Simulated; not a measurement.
SiF4···CF3 (doublet)

```xyz
9

F    -1.6636   -0.0939   -0.8607
Si   -0.3886    0.4808   -1.5574
F     0.7179   -0.6207   -1.6169
F    -0.7498    0.9291   -3.0090
F     0.1388    1.7113   -0.7519
C     0.4186   -0.5180    1.6781
F     0.1585   -1.8002    1.7657
F     1.6943   -0.2710    1.8532
F    -0.3260    0.1828    2.4989
```

The reactant side of a reaction path; geometry: PBE0-D4/def2-TZVP.

The calculation used UKS PBE0-D4/def2-TZVPP.

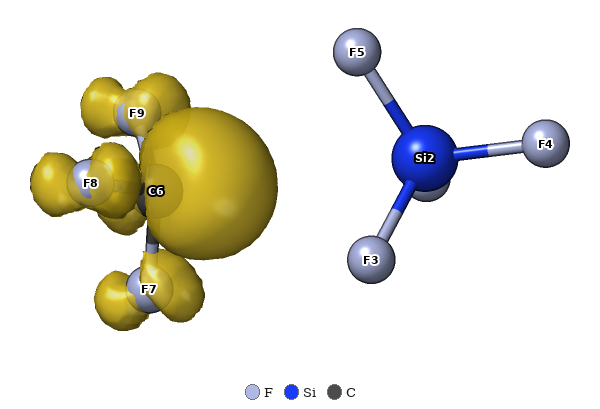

Figure 1. Isosurfaces of the spin density (α minus β) at +0.04 (yellow) and −0.04 e/Å³ (cyan), seen at a tilt.

Question: Where is the unpaired spin?

Answer: The unpaired spin (1 electron) lies mostly on C6 (about 0.6), F7 (about 0.1), F8 (about 0.1) and F9 (about 0.1), in electrons by Hirshfeld's partition.

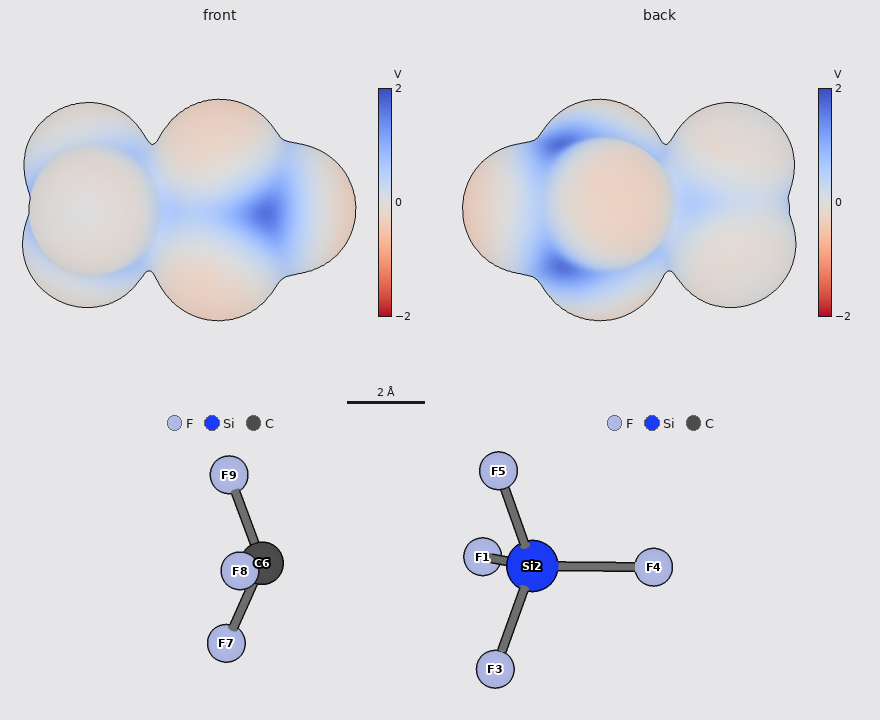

Figure 2. The electrostatic potential painted on the density surface at 0.001 e/bohr³, seen from the front and from behind; red is negative and blue positive. The bare structure is drawn below in the same view.

Question: Describe the electrostatic potential map.

Answer: The most negative region (about −0.3 V) lies over F1, F3, F4 and F5, the most positive (about +1.6 V, or +37 kcal/mol for a unit charge) over Si2.

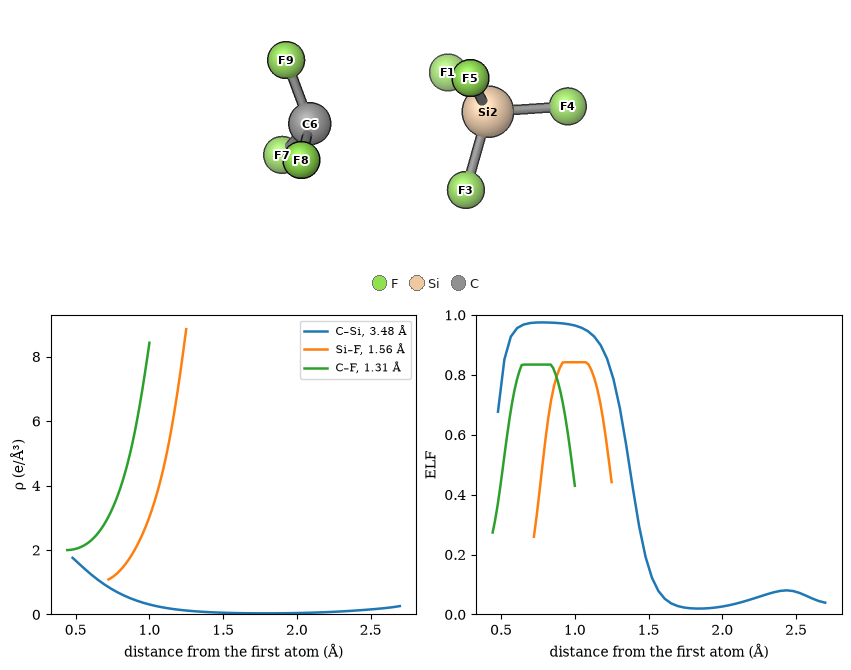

Figure 3. Total electron density and electron localisation function along straight lines between neighbouring atoms. The curves leave out the atomic cores. The structure is drawn too.

Question: What can be read from the curves?

Answer: C6···Si2 (3.48 Å): the density falls to about 0.04 e/Å³ on the way; the ELF dips to about 0 between them: a non-bonded, intermolecular contact.
Si–F (1.56 Å): the density is about 1.3 e/Å³ at the midpoint; the ELF peaks at about 0.85 in the valence shell of F, 0.6 Å from its nucleus, and is about 0.50 at the midpoint.
C–F (1.31 Å): ρ at the midpoint is about 2.6 e/Å³; the ELF peaks at about 0.85 between the atoms, as expected for a shared but strongly polarised pair.

Timing: the PBE0-D4/def2-TZVPP run behind this (9 atoms in its input) took 7.5 s of wall time on 4 threads of AMD EPYC 7R13. The command was `dft run in.yaml --threads 4 --pin off --events-out ev --progress --plain --max-ram 66560MiB --backend cpu`. The host was shared, so the time is rough. The program was a development build.
